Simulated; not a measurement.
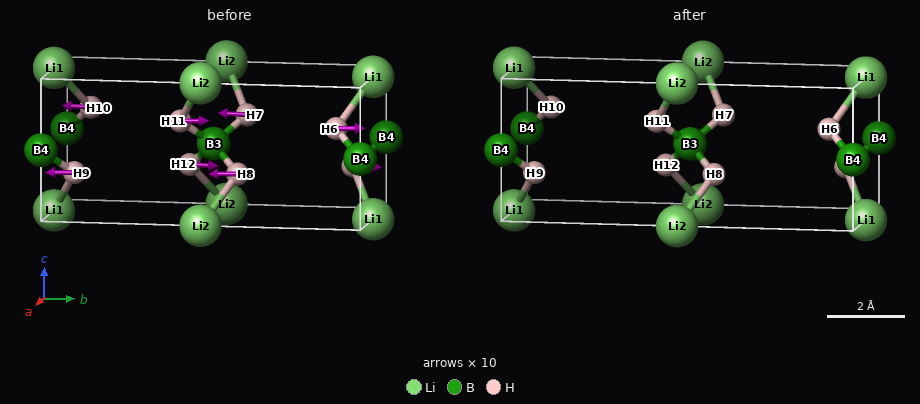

The structure of crystalline LiBH$_{4}$ (built on the GdTaO4 type) before (left) and after (right) a relaxation, at one scale. The purple arrows give the displacements (the part carried along by the change of the cell is left out), 10 times their true length.

The picture is a ball-and-stick view of the cell of the calculation, seen slightly off an axis.

Computed with an electronic-structure code, DFT PBE, scalar-relativistic, plane waves, PAW; settings changed.

Input
```yaml
crystal:
  lattice:
    - [3.7909074281, 0.0, 0.0]
    - [0.0, 8.4445329051, 0.0]
    - [0.0, 0.0, 3.7531777561]
  atoms:
    - { symbol: Li, position: [0.5, 0.0, 0.0] }
    - { symbol: Li, position: [0.0, 0.5, 0.0] }
    - { symbol: B, position: [0.5, 0.5, 0.5] }
    - { symbol: B, position: [0.0, 0.0, 0.5] }
    - { symbol: H, position: [0.1801687842, 0.9101460378, 0.3198830875] }
    - { symbol: H, position: [0.8198312158, 0.9101460378, 0.6801169125] }
    - { symbol: H, position: [0.3198312158, 0.5898539622, 0.6801169125] }
    - { symbol: H, position: [0.6801687842, 0.5898539622, 0.3198830875] }
    - { symbol: H, position: [0.8198312158, 0.0898539622, 0.3198830875] }
    - { symbol: H, position: [0.1801687842, 0.0898539622, 0.6801169125] }
    - { symbol: H, position: [0.6801687842, 0.4101460378, 0.6801169125] }
    - { symbol: H, position: [0.3198312158, 0.4101460378, 0.3198830875] }
basis:
  ecutwfc: "800 eV"
  xc_grid: 3
kpoints:
  mp_grid: { grid: [6, 4, 6] }
hamiltonian:
  xc: pbe
scf:
  occupations: { method: fermi_dirac, width: 0.001 }
output:
  forces: true
  eigenvalues: true
  stress: true
relax:
  adjacent_minimum: "off"
  f_tol: 0.01
  max_steps: 80
  cell: { stress_tol: 0.05 }
```

Launched with:
```bash
dft run input.yaml --threads 1 --pin off --max-ram 2560MiB --backend cpu --events-out ev --progress --plain --runs-dir out
```

Summarise the run.

Answer. Over 6 accepted moves (7 points after the start) the energy falls by 0.6 meV per atom. The largest force component goes from 0.021 to 0.0034 eV/Å. The pressure goes from 0.06 to 0.02 GPa. At 1 point the geometry stayed and the basis and grid were re-selected for the new cell (energy shift of less than 0.05 meV per atom at most each time). The largest moves relative to the cell, 0.077 Å, are those of 8 atoms (H5, H6, H7, H8 and others). H6 goes along +b. Li and B stay in place. The drawn cell changes as follows: a 3.791 → 3.776 Å (−0.4 %), b 8.445 → 9.312 Å (+10.3 %), c 3.753 → 3.757 Å (+0.1 %); the volume changes by +9.9 %. The space group stays Pban (No. 50).

Limits of the set-up: layers or molecules are held without a dispersion correction, so their spacing is unreliable.

Time and hardware: the run behind this (12 atoms in its input) took 2.2 min on one thread of Arm Neoverse V2, with a peak memory of 0.73 GiB. The host was shared with other jobs. The program was a development build.
